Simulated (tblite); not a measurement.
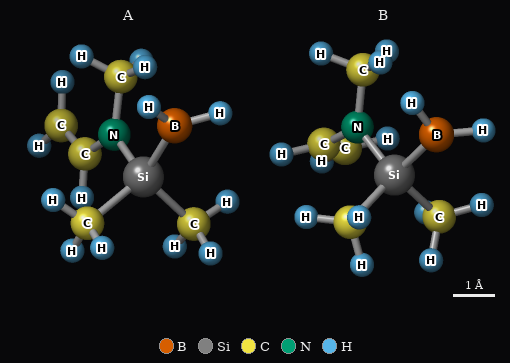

Two geometries of C$_{5}$H$_{14}$BNSi, drawn at one scale. One is the start of a relaxation, the other its converged end. The picture is a ball-and-stick view, seen from a free direction.

These are results of tblite 0.8.0, GFN2-xTB geometry optimisation, gas phase, not measurements. 

Which geometry has the lower energy?

Answer. Structure A is the relaxed one. Over 191 geometry steps the energy falls by 27.0 kcal/mol. The atom that moves furthest after the best rigid fit is an H atom (2.24 Å). Largest moves by element: H 2.24 Å, C 0.92 Å, N 0.37 Å, B 0.30 Å, Si 0.15 Å. Some distances before and after: C–Si 1.859 → 1.919 Å, C–H 1.127 → 1.086 Å, C–N 1.415 → 1.376 Å, C–Si 1.882 → 1.920 Å. Bond angles that change, for instance: N–C–C 118.5° → 127.6°, B–Si–C 106.9° → 115.7°, N–C–H 121.1° → 112.7°. Among other motions, groups turn about C–N by about 90°, C–Si by about 55°, C–Si by about 45°. Cost: 2.9 s on 1 thread of Arm Neoverse N1 (shared host).
